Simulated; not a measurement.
# WC: one candidate of a structure search

Where does this trial cell of WC go when cell and atoms are let free?

Program: an electronic-structure code. Level of theory: DFT PBE, scalar-relativistic, plane waves, PAW. These are calculated values, not measurements.

## 1. The system as given

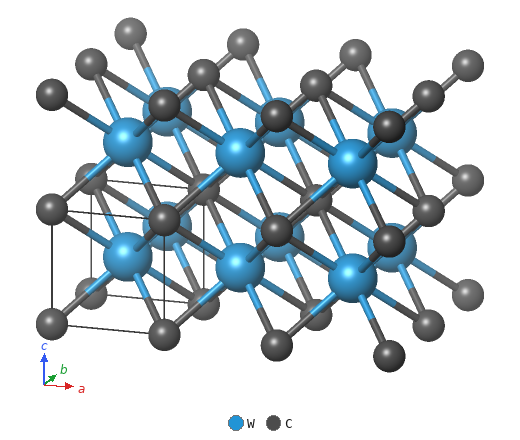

Start, viewed slightly off an axis; tungsten blue, carbon dark grey. 3×2×2 cells are drawn. Atoms on the faces are drawn again on the opposite ones.

Structure file:

```xyz
2
Lattice="3.0763 0.0000 0.0000 0.0000 3.0763 0.0000 0.0000 0.0000 3.0763" Properties=species:S:1:pos:R:3 pbc="T T T"
W     1.5381    1.5381    1.5381
C     0.0000    0.0000    0.0000
```

The cell is invented: species swapped into a database cell of CuPd (Pm-3m, No. 221), with C on the Cu sites and W on the Pd sites. The dimensions are guesses.

## 2. A first look at the guess

The input, input.yaml:

```yaml
crystal:
  lattice:
    - [3.07626529, 0.0, 0.0]
    - [0.0, 3.07626529, 0.0]
    - [0.0, 0.0, 3.07626529]
  atoms:
    - { symbol: W, position: [0.5, 0.5, 0.5] }
    - { symbol: C, position: [0.0, 0.0, 0.0] }
basis:
  ecutwfc: 420
kpoints:
  mp_grid: { grid: [6, 6, 6] }
hamiltonian:
  xc: pbe
scf:
  occupations: { method: gaussian, width: 0.1 }
  lower_state_search: "off"
output:
  forces: true
  stress: true
  eigenvalues: true
```

Command:

```sh
dft run input.yaml --threads 1 --pin off --max-ram 2560MiB --backend cpu --events-out ev --progress --plain --runs-dir out
```

The program printed:

```text
[... 32 lines left out ...]
SCF 1 converged in 6 iterations: F = -10631.970206 eV  dr2 = 3.31e-9
SCF converged after 6 iterations
Free energy (F): -10631.970206 eV
Harris-Foulkes:  -10631.970206 eV  (|F-HF|=2.42e-9)
Internal energy: -10631.959647 eV  (E = F + TS)
E sigma→0 (E₀):  -10631.964926 eV
Entropy (-TS):   -0.010559 eV (-5.280 meV/atom)
Fermi energy:    14.458762 eV
--- Per-component energies (eV) ---
  E_band       = -171.350573
  E_kinetic    = 516.231615
  E_local      = -883.010566  (includes V_loc(G=0)·N_el)
  E_nonlocal   = 26.555373
  E_hartree    = 293.107325
  E_xc         = -307.243793
  E_vxc        = -288.136620  (∫ρ·V_xc dr)
  E_paw        = -8659.595543  (= ΣΔE_a)
  E_vpaw       = -129.204110  (= ΣTr[D̂ρ^β])
  E_aug_tail   = -0.000072  (compensation charges beyond the density's cutoff)
  E_ewald      = -1618.003984
  E_smearing   = -0.010559  (= −TS)
  E_closure    = -0.000000  (closes the sum)
  Σ components = -10631.970206   (vs F -10631.970206, Δ=0.00e0)
--- Forces (eV/Å), atoms counted from 1 ---
  atom   1  W      0.00000000    -0.00000000     0.00000000
  atom   2  C     -0.00000000     0.00000000     0.00000000
  max |Σ_I F_I| component: 4.47e-30 eV/Å
--- Stress (GPa, compression-positive) ---
      -58.639989       0.000000       0.000000
        0.000000     -58.639989       0.000000
        0.000000       0.000000     -58.639989
  P = ⅓ Tr σ = -58.6400 GPa (-586.400 kbar)
--- Band table (eV; the first three rows and the last of 20) ---
  k-point 0: bands = ["-60.8492", "-24.8159", "-24.8159", "-24.8159", "1.8861", "11.0470", "11.0470", "14.5224", "14.5224", "14.5224", "15.8533", "15.8533", "15.8533"]
  k-point 1: bands = ["-60.8462", "-24.8864", "-24.8099", "-24.8099", "2.3043", "10.6622", "11.1934", "13.5575", "13.5575", "13.8345", "15.9147", "16.8933", "16.8933"]
  k-point 2: bands = ["-60.8401", "-25.0250", "-24.7979", "-24.7979", "3.4025", "8.7095", "11.5109", "12.5351", "12.5351", "15.3385", "16.0409", "18.1755", "18.1755"]
  k-point 19: bands = ["-60.8132", "-25.0288", "-25.0288", "-25.0288", "6.4781", "8.9195", "8.9195", "8.9195", "17.4671", "17.4671", "19.3767", "19.3767", "19.3767"]
```

It took 0.53 s on 1 thread of Intel Xeon Platinum 8488C (Sapphire Rapids), shared host; peak memory 0.34 GiB.

The probe gives pressure -58.6 GPa, largest force 0.00 eV/Å, gap on this mesh none (metal). A guess like this is first relaxed loosely on the coarse mesh.

## 3. Coarse relaxation

Changes to input.yaml since step 2:

```diff
@@ -21 +21,6 @@
   eigenvalues: true
+relax:
+  adjacent_minimum: "off"
+  f_tol: 0.04
+  max_steps: 70
+  cell: { stress_tol: 0.4 }
```

Command:

```sh
dft run input.yaml --threads 1 --pin off --max-ram 2560MiB --backend cpu --events-out ev --progress --plain --runs-dir out
```

The program printed:

```text
Warning: RAYON_NUM_THREADS=1 ignored (pool sized by the plan → 1); use --threads N
Engine: dft, x86_64-unknown-linux-gnu
Pseudopotentials: kind: paw
Pseudopotential: W, paw, valence charge 14, recommended cutoff 420 eV (normal), W.paw
Pseudopotential: C, paw, valence charge 4, recommended cutoff 420 eV (normal), C.paw
Functional definition: PBE
  parameter kappa = 0.804
  parameter beta = 0.06672455060314922
  exchange = pbe_x(kappa = kappa, mu = beta*pi^2/3)
  correlation = pbe_c(beta = beta)
Crystal: 2 atoms, lattice volume = 29.112 Å³
Basis set: ecut = 420 eV, 587 PW (Γ), exchange–correlation on 48×48×48 points (8 copies of the dense FFT grid, shifted against one another)
Bands: 13, of which v1, the nominal top of the filled ones, is band 9 counted from 1 (8 counted from 0)
Symmetry: 48 space group operations
Space group: Pm-3m (ITA 221), of the structure as read, at distance tolerance 3.1e-5 Å
k-points: 20 of 216
Non-local potential: W, projectors of the file, l = 0: 3, l = 1: 2, l = 2: 2, l = 3: 1
Non-local potential: C, projectors of the file, l = 0: 2, l = 1: 2, l = 2: 1
PAW form: soft (Blöchl's): semilocal exchange-correlation on the pseudo side does not see the compensation charge
PAW one-centre angular grid: W, 590 points (default); XC on 64 Gauss nodes
PAW one-centre angular grid: C, 110 points (default); XC on 64 Gauss nodes
Initial density: superposition of atomic densities (neutral atoms: chi_scale 0, normalization atom), corrected by the library's trained network
Initial wavefunctions: pseudopotential atomic-orbital guess
Functional: x = pbe(κ = 0.804, μ = 0.2195149727645171), c = pbe(β = 0.06672455060314922)
SCF iter   1: F=—  HF=-10631.985006 eV  |F-HF|=—  |Δ(HF+E_count)|=         —  Δρ=1.43e-2  dr2=1.12e-1  ethr=1.77e-3  ⟨swp⟩=5.0  Hψ=1273  notcnv=0
preconditioner: auto → none  [insulator: Δε(μ)=0.161 eV  Ē_g=6.538 eV  σ=0.100 eV  W_gap=0.66  n_scr=6 (ndim 8)  ℏωp=21.8 eV  f_vac=0.000  D(μ)=1.72/eV (n_scr^D=18)  ε∞_Penn≈12.1]
SCF iter   2: F=—  HF=-10631.971553 eV  |F-HF|=—  |Δ(HF+E_count)|=   1.35e-2  Δρ=5.03e-3  dr2=1.35e-2  ethr=6.21e-4  ⟨swp⟩=1.0  Hψ=420  notcnv=0
SCF iter   3: F=—  HF=-10631.970174 eV  |F-HF|=—  |Δ(HF+E_count)|=   1.38e-3  Δρ=6.30e-4  dr2=4.07e-5  ethr=7.49e-5  ⟨swp⟩=1.2  Hψ=274  notcnv=0
SCF iter   4: F=—  HF=-10631.970206 eV  |F-HF|=—  |Δ(HF+E_count)|=   3.17e-5  Δρ=1.40e-4  dr2=8.34e-6  ethr=2.26e-7  ⟨swp⟩=2.8  Hψ=448  notcnv=0
iter 5 did not close the SCF: its close was put off for the readings that it lacked (scf_convergence_deferred on its scf_iter line)
SCF iter   5: F=-10631.970206 eV  HF=-10631.970206 eV  |F-HF|=8.31e-9  |Δ(HF+E_count)|=   5.01e-8  Δρ=1.92e-5  dr2=8.39e-8  ethr=4.63e-8  ⟨swp⟩=1.7  Hψ=311  notcnv=0
SCF iter   6: F=-10631.970206 eV  HF=-10631.970206 eV  |F-HF|=2.42e-9  |Δ(HF+E_count)|=   3.68e-8  Δρ=2.86e-6  dr2=3.31e-9  ethr=4.66e-10  ⟨swp⟩=3.1  Hψ=936  notcnv=0
SCF 1 converged in 6 iterations: F = -10631.970206 eV  dr2 = 3.31e-9
relax step   1: F+E_penalty+E_count = -10631.97020581 eV  Δ(F+E_penalty+E_count) = +0.000e0 eV  max|allowed force component| = 1.814e-29 eV/Å  Δτ_max = 0.0000 Å  P = -58.640 GPa  Ω = 29.112 Å³  (6 SCF iters, dr2 threshold 1.00e-7 eV, accepted)
Crystal: 2 atoms, lattice volume = 25.059 Å³
Basis set: ecut = 420 eV, 461 PW (Γ), exchange–correlation on 48×48×48 points (8 copies of the dense FFT grid, shifted against one another)
Initial density: handed on by an earlier stage of this run
Initial wavefunctions: those handed on with the density
iter 1 solved again at ethr=1.09e-3 eV; its pass at ethr=3.10e-3 eV (dr2=1.96e-1 eV) is discarded
SCF iter   1: F=—  HF=-10633.401863 eV  |F-HF|=—  |Δ(HF+E_count)|=         —  Δρ=2.25e-2  dr2=1.96e-1  ethr=1.09e-3  ⟨swp⟩=1.0  Hψ=1649  notcnv=0
preconditioner: auto → none  [insulator: Δε(μ)=0.283 eV  Ē_g=7.651 eV  σ=0.100 eV  W_gap=0.65  n_scr=6 (ndim 8)  ℏωp=23.5 eV  f_vac=0.000  D(μ)=1.35/eV (n_scr^D=18)  ε∞_Penn≈10.4]
SCF iter   2: F=—  HF=-10633.371191 eV  |F-HF|=—  |Δ(HF+E_count)|=   3.07e-2  Δρ=8.69e-3  dr2=3.06e-2  ethr=1.09e-3  ⟨swp⟩=1.9  Hψ=311  notcnv=0
SCF iter   3: F=—  HF=-10633.365751 eV  |F-HF|=—  |Δ(HF+E_count)|=   5.44e-3  Δρ=7.48e-4  dr2=3.90e-5  ethr=1.70e-4  ⟨swp⟩=1.6  Hψ=307  notcnv=0
SCF iter   4: F=—  HF=-10633.365782 eV  |F-HF|=—  |Δ(HF+E_count)|=   3.04e-5  Δρ=2.09e-4  dr2=9.29e-6  ethr=2.17e-7  ⟨swp⟩=2.5  Hψ=508  notcnv=0  defer=1
iter 5 did not close the SCF: its close was put off for the readings that it lacked (scf_convergence_deferred on its scf_iter line)
SCF iter   5: F=-10633.365783 eV  HF=-10633.365783 eV  |F-HF|=6.49e-8  |Δ(HF+E_count)|=   1.50e-6  Δρ=3.03e-5  dr2=6.81e-8  ethr=5.16e-8  ⟨swp⟩=2.4  Hψ=354  notcnv=0  defer=1
SCF iter   6: F=-10633.365783 eV  HF=-10633.365783 eV  |F-HF|=1.45e-9  |Δ(HF+E_count)|=   8.68e-8  Δρ=2.68e-6  dr2=1.96e-9  ethr=3.79e-10  ⟨swp⟩=2.5  Hψ=890  notcnv=0
SCF 2 converged in 6 iterations: F = -10633.365783 eV  dr2 = 1.96e-9
relax step   2: F+E_penalty+E_count = -10633.36578330 eV  Δ(F+E_penalty+E_count) = -1.396e0 eV  max|allowed force component| = 3.246e-30 eV/Å  Δτ_max = 0.0000 Å  P = -48.716 GPa  Ω = 25.059 Å³  energy of the carried Pulay correction = +5.540e-3 eV  (6 SCF iters, dr2 threshold 2.00e-7 eV, accepted)
Crystal: 2 atoms, lattice volume = 21.400 Å³
Basis set: ecut = 420 eV, 437 PW (Γ), exchange–correlation on 48×48×48 points (8 copies of the dense FFT grid, shifted against one another)
iter 1 solved again at ethr=1.03e-3 eV; its pass at ethr=3.10e-3 eV (dr2=1.86e-1 eV) is discarded
SCF iter   1: F=—  HF=-10634.235550 eV  |F-HF|=—  |Δ(HF+E_count)|=         —  Δρ=2.55e-2  dr2=1.85e-1  ethr=1.03e-3  ⟨swp⟩=1.0  Hψ=1684  notcnv=0
preconditioner: auto → none  [insulator: Δε(μ)=0.378 eV  Ē_g=8.982 eV  σ=0.100 eV  W_gap=0.63  n_scr=6 (ndim 8)  ℏωp=25.4 eV  f_vac=0.000  D(μ)=1.21/eV (n_scr^D=6)  ε∞_Penn≈9.0]
SCF iter   2: F=—  HF=-10634.202559 eV  |F-HF|=—  |Δ(HF+E_count)|=   3.30e-2  Δρ=9.85e-3  dr2=2.97e-2  ethr=1.03e-3  ⟨swp⟩=2.0  Hψ=321  notcnv=0
SCF iter   3: F=—  HF=-10634.196171 eV  |F-HF|=—  |Δ(HF+E_count)|=   6.39e-3  Δρ=9.85e-4  dr2=1.67e-4  ethr=1.65e-4  ⟨swp⟩=2.0  Hψ=335  notcnv=0
SCF iter   4: F=—  HF=-10634.196176 eV  |F-HF|=—  |Δ(HF+E_count)|=   5.65e-6  Δρ=1.44e-4  dr2=1.23e-6  ethr=9.30e-7  ⟨swp⟩=1.9  Hψ=396  notcnv=0
iter 5 did not close the SCF: its close was put off for the readings that it lacked (scf_convergence_deferred on its scf_iter line)
SCF iter   5: F=-10634.196177 eV  HF=-10634.196177 eV  |F-HF|=1.40e-8  |Δ(HF+E_count)|=   1.19e-6  Δρ=2.82e-5  dr2=8.26e-8  ethr=6.86e-9  ⟨swp⟩=2.2  Hψ=409  notcnv=0
SCF iter   6: F=-10634.196178 eV  HF=-10634.196178 eV  |F-HF|=2.36e-9  |Δ(HF+E_count)|=   3.00e-8  Δρ=3.36e-6  dr2=2.95e-9  ethr=4.59e-10  ⟨swp⟩=2.6  Hψ=911  notcnv=0
SCF 3 converged in 6 iterations: F = -10634.196178 eV  dr2 = 2.95e-9
relax step   3: F+E_penalty+E_count = -10634.19617752 eV  Δ(F+E_penalty+E_count) = -8.304e-1 eV  max|allowed force component| = 2.136e-30 eV/Å  Δτ_max = 0.0000 Å  P = -18.393 GPa  Ω = 21.400 Å³  energy of the carried Pulay correction = +1.131e-2 eV  (6 SCF iters, dr2 threshold 2.00e-7 eV, accepted)
Crystal: 2 atoms, lattice volume = 20.113 Å³
Basis set: ecut = 420 eV, 389 PW (Γ), exchange–correlation on 48×48×48 points (8 copies of the dense FFT grid, shifted against one another)
iter 1 solved again at ethr=1.84e-4 eV; its pass at ethr=3.10e-3 eV (dr2=3.31e-2 eV) is discarded
SCF iter   1: F=—  HF=-10634.277183 eV  |F-HF|=—  |Δ(HF+E_count)|=         —  Δρ=1.15e-2  dr2=3.32e-2  ethr=1.84e-4  ⟨swp⟩=1.0  Hψ=1630  notcnv=0
preconditioner: auto → none  [insulator: Δε(μ)=0.427 eV  Ē_g=9.516 eV  σ=0.100 eV  W_gap=0.63  n_scr=6 (ndim 8)  ℏωp=26.2 eV  f_vac=0.000  D(μ)=1.20/eV (n_scr^D=18)  ε∞_Penn≈8.6]
SCF iter   2: F=—  HF=-10634.270932 eV  |F-HF|=—  |Δ(HF+E_count)|=   6.25e-3  Δρ=4.45e-3  dr2=5.41e-3  ethr=1.84e-4  ⟨swp⟩=1.1  Hψ=271  notcnv=0
SCF iter   3: F=—  HF=-10634.269716 eV  |F-HF|=—  |Δ(HF+E_count)|=   1.22e-3  Δρ=4.10e-4  dr2=2.49e-5  ethr=3.01e-5  ⟨swp⟩=1.9  Hψ=314  notcnv=0
SCF iter   4: F=—  HF=-10634.269718 eV  |F-HF|=—  |Δ(HF+E_count)|=   2.12e-6  Δρ=5.85e-5  dr2=2.08e-7  ethr=1.38e-7  ⟨swp⟩=2.0  Hψ=346  notcnv=0
iter 5 did not close the SCF: its close was put off for the readings that it lacked (scf_convergence_deferred on its scf_iter line)
SCF iter   5: F=-10634.269719 eV  HF=-10634.269719 eV  |F-HF|=1.79e-9  |Δ(HF+E_count)|=   1.73e-7  Δρ=1.03e-5  dr2=1.01e-8  ethr=1.16e-9  ⟨swp⟩=2.9  Hψ=441  notcnv=0
SCF iter   6: F=-10634.269719 eV  HF=-10634.269719 eV  |F-HF|=1.84e-10  |Δ(HF+E_count)|=   3.35e-9  Δρ=1.10e-6  dr2=2.59e-10  ethr=5.64e-11  ⟨swp⟩=1.9  Hψ=765  notcnv=0
SCF 4 converged in 6 iterations: F = -10634.269719 eV  dr2 = 2.59e-10
relax step   4: F+E_penalty+E_count = -10634.26971863 eV  Δ(F+E_penalty+E_count) = -7.354e-2 eV  max|allowed force component| = 3.944e-30 eV/Å  Δτ_max = 0.0000 Å  P = +1.775 GPa  Ω = 20.113 Å³  energy of the carried Pulay correction = +1.354e-2 eV  (6 SCF iters, dr2 threshold 2.00e-7 eV, accepted)
Crystal: 2 atoms, lattice volume = 20.210 Å³
iter 1 solved again at ethr=1.23e-6 eV; its pass at ethr=3.10e-3 eV (dr2=2.21e-4 eV) is discarded
SCF iter   1: F=—  HF=-10634.270138 eV  |F-HF|=—  |Δ(HF+E_count)|=         —  Δρ=9.34e-4  dr2=2.22e-4  ethr=1.23e-6  ⟨swp⟩=2.0  Hψ=1410  notcnv=0
preconditioner: auto → none  [insulator: Δε(μ)=0.264 eV  Ē_g=9.440 eV  σ=0.100 eV  W_gap=0.63  n_scr=6 (ndim 8)  ℏωp=26.1 eV  f_vac=0.000  D(μ)=1.20/eV (n_scr^D=18)  ε∞_Penn≈8.7]
SCF iter   2: F=—  HF=-10634.270098 eV  |F-HF|=—  |Δ(HF+E_count)|=   3.96e-5  Δρ=3.63e-4  dr2=3.64e-5  ethr=1.23e-6  ⟨swp⟩=1.1  Hψ=271  notcnv=0
SCF iter   3: F=—  HF=-10634.270083 eV  |F-HF|=—  |Δ(HF+E_count)|=   1.51e-5  Δρ=3.32e-5  dr2=1.61e-7  ethr=2.02e-7  ⟨swp⟩=1.9  Hψ=314  notcnv=0
iter 4 did not close the SCF: its close was put off for the readings that it lacked (scf_convergence_deferred on its scf_iter line)
SCF iter   4: F=-10634.270083 eV  HF=-10634.270083 eV  |F-HF|=7.11e-10  |Δ(HF+E_count)|=   3.13e-9  Δρ=4.64e-6  dr2=1.31e-9  ethr=8.93e-10  ⟨swp⟩=2.1  Hψ=349  notcnv=0
iter 5 did not close the SCF: its close was put off for the readings that it lacked (scf_convergence_deferred on its scf_iter line)
SCF iter   5: F=-10634.270083 eV  HF=-10634.270083 eV  |F-HF|=7.28e-12  |Δ(HF+E_count)|=   1.29e-9  Δρ=7.79e-7  dr2=5.36e-11  ethr=7.26e-12  ⟨swp⟩=2.6  Hψ=423  notcnv=0
SCF iter   6: F=-10634.270083 eV  HF=-10634.270083 eV  |F-HF|=1.82e-12  |Δ(HF+E_count)|=  1.82e-11  Δρ=9.07e-8  dr2=1.98e-12  ethr=1.00e-12  ⟨swp⟩=1.0  Hψ=609  notcnv=0
SCF 5 converged in 6 iterations: F = -10634.270083 eV  dr2 = 1.98e-12
relax step   5: F+E_penalty+E_count = -10634.27008291 eV  Δ(F+E_penalty+E_count) = -3.643e-4 eV  max|allowed force component| = 3.386e-30 eV/Å  Δτ_max = 0.0000 Å  P = +0.009 GPa  Ω = 20.210 Å³  energy of the carried Pulay correction = +1.337e-2 eV  (6 SCF iters, dr2 threshold 2.00e-7 eV, accepted)
Basis set: ecut = 420 eV, 389 PW (Γ), exchange–correlation on 40×40×40 points (8 copies of the dense FFT grid, shifted against one another)
Initial wavefunctions: pseudopotential atomic-orbital guess (no wavefunctions were taken with the density)
iter 1 solved again at ethr=6.70e-8 eV; its pass at ethr=3.10e-3 eV (dr2=1.21e-5 eV) is discarded
SCF iter   1: F=—  HF=-10634.266712 eV  |F-HF|=—  |Δ(HF+E_count)|=         —  Δρ=6.41e-4  dr2=1.14e-5  ethr=6.70e-8  ⟨swp⟩=3.0  Hψ=1986  notcnv=0
preconditioner: auto → none  [insulator: Δε(μ)=0.275 eV  Ē_g=9.442 eV  σ=0.100 eV  W_gap=0.63  n_scr=6 (ndim 8)  ℏωp=26.1 eV  f_vac=0.000  D(μ)=1.20/eV (n_scr^D=18)  ε∞_Penn≈8.7]
SCF iter   2: F=—  HF=-10634.266725 eV  |F-HF|=—  |Δ(HF+E_count)|=   1.32e-5  Δρ=3.16e-4  dr2=2.40e-6  ethr=6.35e-8  ⟨swp⟩=1.9  Hψ=340  notcnv=0
SCF iter   3: F=—  HF=-10634.266727 eV  |F-HF|=—  |Δ(HF+E_count)|=   2.44e-6  Δρ=2.15e-5  dr2=1.33e-8  ethr=1.33e-8  ⟨swp⟩=2.5  Hψ=429  notcnv=0
SCF iter   4: F=—  HF=-10634.266725 eV  |F-HF|=—  |Δ(HF+E_count)|=   2.53e-6  Δρ=1.77e-6  dr2=2.56e-10  ethr=7.38e-11  ⟨swp⟩=2.9  Hψ=385  notcnv=0
iter 5 did not close the SCF: its close was put off for the readings that it lacked (scf_convergence_deferred on its scf_iter line)
SCF iter   5: F=-10634.266725 eV  HF=-10634.266725 eV  |F-HF|=1.46e-11  |Δ(HF+E_count)|=  3.46e-11  Δρ=2.08e-7  dr2=7.88e-12  ethr=1.42e-12  ⟨swp⟩=2.7  Hψ=399  notcnv=0
SCF iter   6: F=-10634.266725 eV  HF=-10634.266725 eV  |F-HF|=3.64e-12  |Δ(HF+E_count)|=  9.09e-12  Δρ=2.60e-8  dr2=4.88e-14  ethr=1.00e-12  ⟨swp⟩=2.0  Hψ=753  notcnv=0
SCF 6 converged in 6 iterations: F = -10634.266725 eV  dr2 = 4.88e-14
relax step   6: F+E_penalty+E_count = -10634.26672478 eV  Δ(F+E_penalty+E_count) = +3.358e-3 eV  max|allowed force component| = 2.630e-30 eV/Å  Δτ_max = 0.0000 Å  P = -0.248 GPa  Ω = 20.210 Å³  stress off target by 2.48e-1 GPa  SCF on the basis re-selected at this cell (its energy is not comparable with the rows above)  (6 SCF iters)
basis re-selected at this cell: Δ(F+E_penalty+E_count) = +3.358e-3 eV, ΔP = -0.258 GPa vs the last step (what re-selecting the basis moved, of the pressure what is left beyond the Pulay correction that the steps carried, after the strain that the cell walked since its last selection, with what the two solves' SCF thresholds leave and, on support functions, any second-order correction that the steps lacked; it is no measure of the basis error at this ecutwfc). The dense FFT grid was sized anew with the basis: this SCF ran on 20×20×20 points, the steps before it on 24×24×24, so part of this shift can come from that change (see relax.cell in the input reference). This SCF's stress stands 2.48e-1 GPa from its target on what of the cell is left free (relax.cell.stress_tol is 4.00e-1 GPa) and its largest allowed force component is 2.63e-30 eV/Å (relax.f_tol is 4.00e-2 eV/Å): within both
SCF converged after 6 iterations
Free energy (F): -10634.266725 eV
Harris-Foulkes:  -10634.266725 eV  (|F-HF|=3.64e-12)
Internal energy: -10634.260717 eV  (E = F + TS)
E sigma→0 (E₀):  -10634.263721 eV
Entropy (-TS):   -0.006008 eV (-3.004 meV/atom)
Fermi energy:    22.486801 eV
--- Per-component energies (eV) ---
  E_band       = -42.213986
  E_kinetic    = 540.521426
  E_local      = -615.580379  (includes V_loc(G=0)·N_el)
  E_nonlocal   = 26.846837
  E_hartree    = 218.341207
  E_xc         = -315.887006
  E_vxc        = -299.652580  (∫ρ·V_xc dr)
  E_paw        = -8661.185443  (= ΣΔE_a)
  E_vpaw       = -131.031651  (= ΣTr[D̂ρ^β])
  E_aug_tail   = -0.000051  (compensation charges beyond the density's cutoff)
  E_ewald      = -1827.317308
  E_smearing   = -0.006008  (= −TS)
  E_closure    = 0.000000  (closes the sum)
  Σ components = -10634.266725   (vs F -10634.266725, Δ=0.00e0)
--- Forces (eV/Å), atoms counted from 1 ---
  atom   1  W      0.00000000     0.00000000     0.00000000
  atom   2  C      0.00000000     0.00000000     0.00000000
  max |Σ_I F_I| component: 5.26e-30 eV/Å
--- Stress (GPa, compression-positive) ---
       -0.248362      -0.000000      -0.000000
       -0.000000      -0.248362      -0.000000
       -0.000000      -0.000000      -0.248362
  P = ⅓ Tr σ = -0.2484 GPa (-2.484 kbar)
--- Band table (eV; the first three rows and the last of 20) ---
  k-point 0: bands = ["-52.6673", "-16.4989", "-16.4989", "-16.4989", "6.7753", "16.9477", "16.9477", "22.2345", "22.2345", "22.2345", "24.9880", "24.9880", "24.9880"]
  k-point 1: bands = ["-52.6508", "-16.7648", "-16.4749", "-16.4749", "7.4346", "16.8251", "17.1944", "20.9159", "20.9159", "21.8509", "25.1102", "26.3274", "26.3274"]
  k-point 2: bands = ["-52.6176", "-17.2693", "-16.4264", "-16.4264", "9.1452", "14.8056", "17.7470", "19.3478", "19.3478", "24.0861", "25.3661", "28.1761", "28.1761"]
  k-point 19: bands = ["-52.4733", "-17.2143", "-17.2143", "-17.2143", "13.8337", "13.8337", "13.8337", "14.0373", "27.9412", "27.9412", "29.8251", "29.8251", "29.8251"]
--- Relaxed structure (5 steps of the walk, 5 accepted, 1 SCFs on fresh bases) ---
  F+E_penalty+E_count = -10634.26672478 eV   max|allowed force component| = 2.630e-30 eV/Å   (the final SCF, on the basis selected at the relaxed cell)
  cell:  # Å, volume = 20.2101 Å³
    - [2.723888988149334, -7.6435344667868414e-34, -1.4444474582904269e-34]
    - [-7.6435344667868414e-34, 2.723888988149334, -2.5679065925163143e-34]
    - [-1.4444474582904269e-34, -2.5679065925163143e-34, 2.723888988149334]
  atoms:
    - { symbol: W, position: [0.5, 0.5, 0.5] }
    - { symbol: C, position: [-5.5432490725830326e-36, 9.782204245766165e-37, -3.2607347486243097e-37] }
```

Wall time 3.1 s (1 thread of Intel Xeon Platinum 8488C (Sapphire Rapids), shared host); peak memory 0.35 GiB.

Relaxation path:

```csv
step,energy from step 1 (eV/cell),largest force component (eV/Å),pressure (GPa),volume (Å³)
1,0.0000,0.0000,-58.64,29.11
2,-1.3956,0.0000,-48.72,25.06
3,-2.2260,0.0000,-18.39,21.40
4,-2.2995,0.0000,1.77,20.11
5,-2.2999,0.0000,0.01,20.21
6,-2.2965,0.0000,-0.25,20.21
```

Step 1 is the start. Step 6 repeats the geometry before it on a plane-wave basis chosen anew for that cell, so its energy need not be comparable with the rows above.

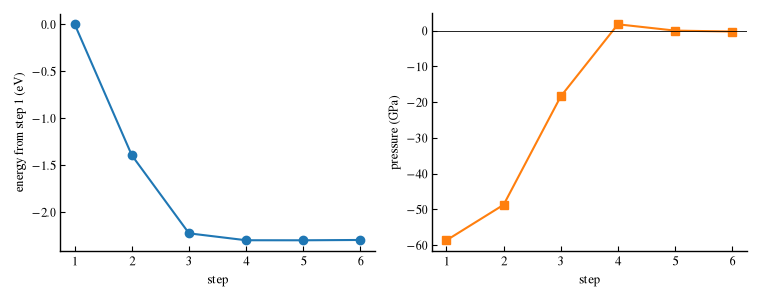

Energy and pressure along the relaxation.

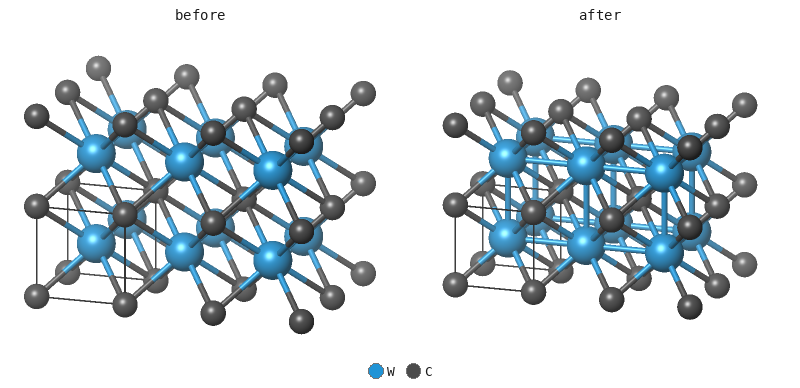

Before and after, at one scale.

|  | before | after | change |
| --- | --- | --- | --- |
| a (Å) | 3.076 | 2.724 | -11.5 % |
| b (Å) | 3.076 | 2.724 | -11.5 % |
| c (Å) | 3.076 | 2.724 | -11.5 % |
| volume (Å³/atom) | 14.56 | 10.11 | -30.6 % |
| shortest distance (Å) | 2.664 | 2.359 | -11.5 % |
| space group (0.01 Å) | Pm-3m | Pm-3m | same |

The run keeps the 48 symmetry operations of the start, so it could not have lowered the symmetry.

(Part 1 of 2 ends here.)
